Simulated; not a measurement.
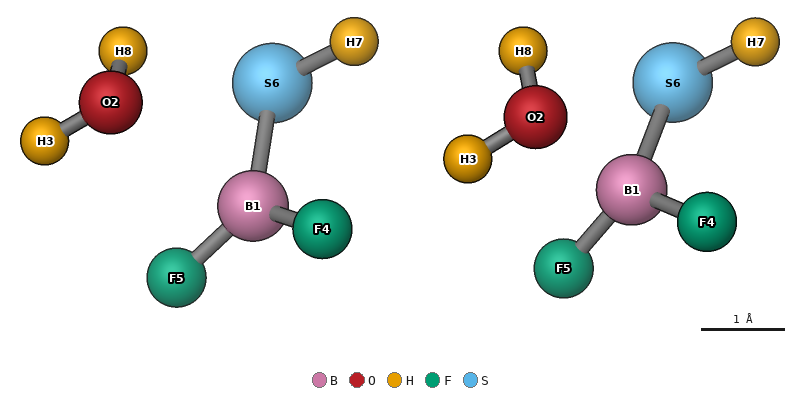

Two geometries of BH$_{3}$SOF$_{2}$, drawn at one scale. One is the start of a relaxation, the other its converged end. A ball-and-stick model, seen at a tilt.

The calculation used an electronic-structure code, RKS r2SCAN/def2-SVP. Settings: no spin polarisation; force threshold 0.03 eV/Å; at most 50 steps.

Which one is relaxed?

The right one is the relaxed one. The run was meant to prepare an end point of a later path (reaction) calculation, from a guessed geometry; whether the relaxed structure still is that end point isn't judged here. The energy falls by 17.0 kJ/mol in 8 accepted moves (9 points after the start). The largest force component goes from 0.77 to 0.016 eV/Å. The line search rejected the trial step at point 1 of the run, counted from 0. O2 moves most after the best rigid fit: 0.44 Å. Largest moves by element: O 0.44 Å, B 0.37 Å, H 0.36 Å, F 0.23 Å, S 0.01 Å. Some distances before and after: B1–O2 2.603 → 1.795 Å, B1–F5 1.324 → 1.358 Å, B1–F4 1.318 → 1.343 Å, B1–S6 1.866 → 1.885 Å. Among the angles between lasting bonds that change: F4–B1–S6 121.4° → 117.9°, F5–B1–S6 117.8° → 114.4°, H3–O2–H8 103.1° → 106.4°.

Limits of the set-up: the start holds two separate molecules, 2.6 Å apart at their closest, whose relative position is a soft coordinate and is computed without a dispersion correction.

Run time: the r2SCAN/def2-SVP relaxation behind this (8 atoms in its input) took 25 s (wall time) on 2 threads of AMD EPYC 7R43 (Zen 3), with a peak memory of 0.18 GiB. Launch command: `dft run input.yaml --threads 2 --pin off --max-ram 3072MiB --backend cpu --events-out ev --progress --plain --runs-dir out`. The host was shared with other jobs. The program was a development build.
